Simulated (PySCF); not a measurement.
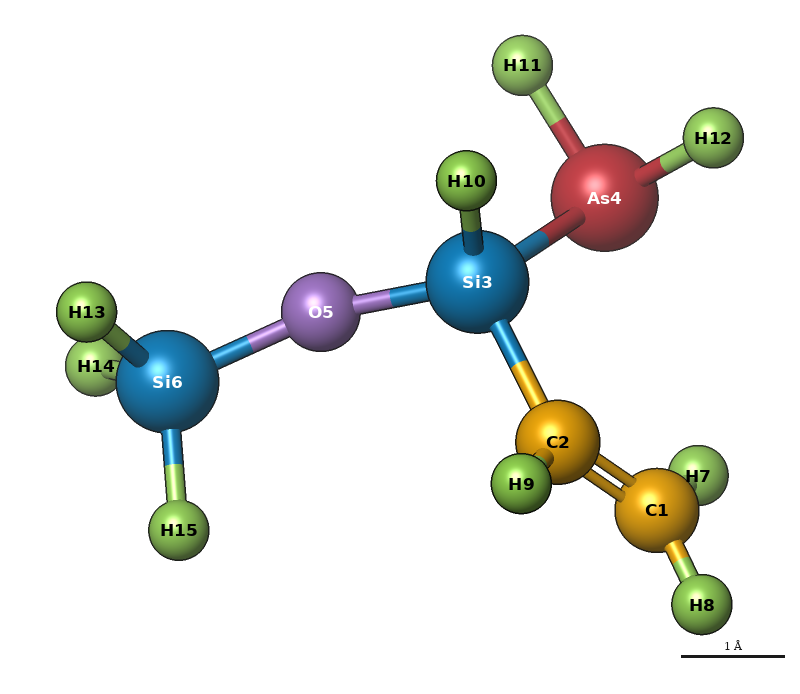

Orthographic view with a scale bar. Computed geometry: PBE0-D3(BJ)/def2-SVP optimisation. No frequency run is at hand to confirm it as a minimum.

Reconstruct the coordinates (Å) as seen: x to the right, y up, z towards the viewer, origin at the mean of the atomic positions.

```xyz
15
C2H9AsOSi2
C    2.01  -1.55   0.27
C    1.04  -0.88   0.91
Si   0.26   0.69   0.27
As   1.50   1.51  -1.57
O   -1.28   0.39  -0.30
Si  -2.78  -0.29  -0.18
H    2.41  -1.21  -0.69
H    2.45  -2.47   0.67
H    0.68  -1.29   1.87
H    0.15   1.68   1.39
H    0.70   2.80  -1.57
H    2.56   2.09  -0.64
H   -3.57   0.39   0.89
H   -3.48  -0.14  -1.48
H   -2.66  -1.74   0.16
```

The PBE0-D3(BJ)/def2-SVP geometry optimisation behind this (15 atoms in its input) took 2.3 min of wall time on one thread (processor not recorded).
